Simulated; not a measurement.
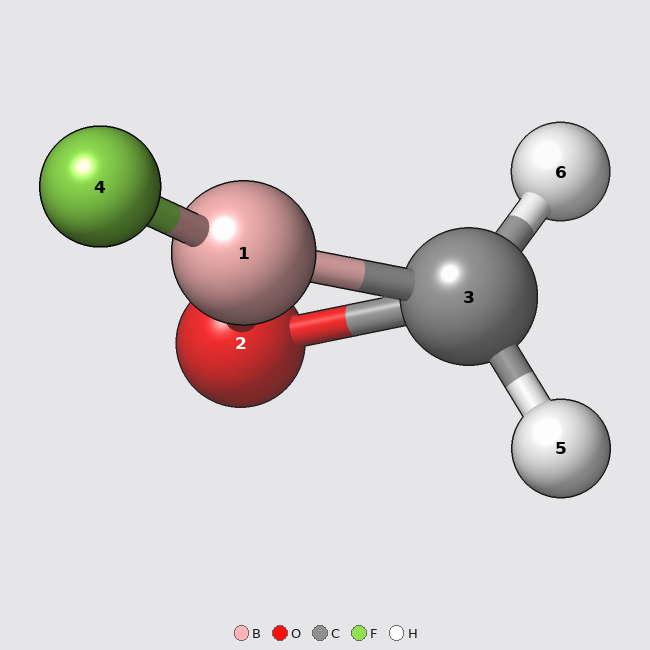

The atoms are numbered. Computed geometry: PBE0-D4/def2-TZVP optimisation.

Estimate the angles O2–B1–C3, O2–B1–F4, C3–B1–F4, B1–O2–C3, B1–C3–O2, B1–C3–H5, O2–C3–H5, H5–C3–H6.

```json
{"angle": "O2–B1–C3", "degrees": "65.3"}
{"angle": "O2–B1–F4", "degrees": "137.8"}
{"angle": "C3–B1–F4", "degrees": "156.9"}
{"angle": "B1–O2–C3", "degrees": "62.9"}
{"angle": "B1–C3–O2", "degrees": "51.8"}
{"angle": "B1–C3–H5", "degrees": "122.6"}
{"angle": "O2–C3–H5", "degrees": "112.1"}
{"angle": "H5–C3–H6", "degrees": "114.4"}
```

Timing: a run of the PBE0-D4/def2-TZVP relaxation behind this (6 atoms in its input) took 5.5 s of wall time on 4 threads of Arm Neoverse V1. The host was shared, so the time is rough. The program was a development build.
